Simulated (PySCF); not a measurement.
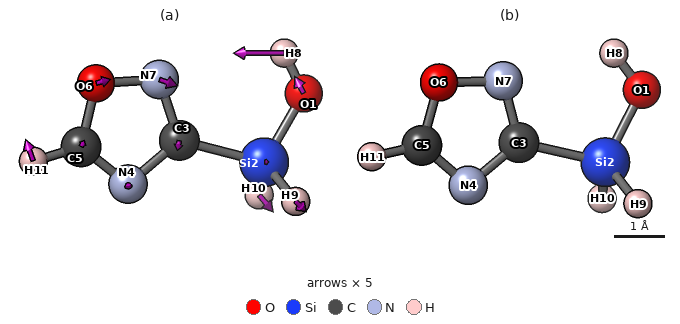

The structure of C2H4N2O2Si before (left) and after (right) a relaxation, at one scale. The purple arrows give the displacements, 5 times their true length.

Style: ball-and-stick. Shown at a tilt.

The start comes from GFN2-xTB. Its atoms were then displaced at random by about 0.01 Å.

Computed with PBE0-D3(BJ)/def2-SVP geometry optimisation, gas phase (PySCF 2.14.0, density-fitted response routines). 

**What changed between the two?**

The atom that moves furthest after the best rigid fit is H8 (0.22 Å). By element the largest moves are H 0.22 Å, N 0.09 Å, O 0.08 Å, C 0.05 Å, Si 0.02 Å. Among the contacts that change: Si2–H10 1.447 → 1.488 Å, O1–H8 0.928 → 0.966 Å, O1–Si2 1.625 → 1.658 Å, N4–C5 1.261 → 1.291 Å. Bond angles that change, for instance: Si2–O1–H8 122.0° → 113.5°, Si2–C3–N7 123.7° → 118.1°, H9–Si2–H10 114.8° → 109.8°. The energy falls by 19.7 kJ/mol in 8 geometry steps.

Time and hardware: the PBE0-D3(BJ)/def2-SVP geometry optimisation behind this (11 atoms in its input) took 78 s on one thread of Intel Xeon Platinum 8175M, with a peak memory of 0.51 GiB. The host was shared with other jobs.
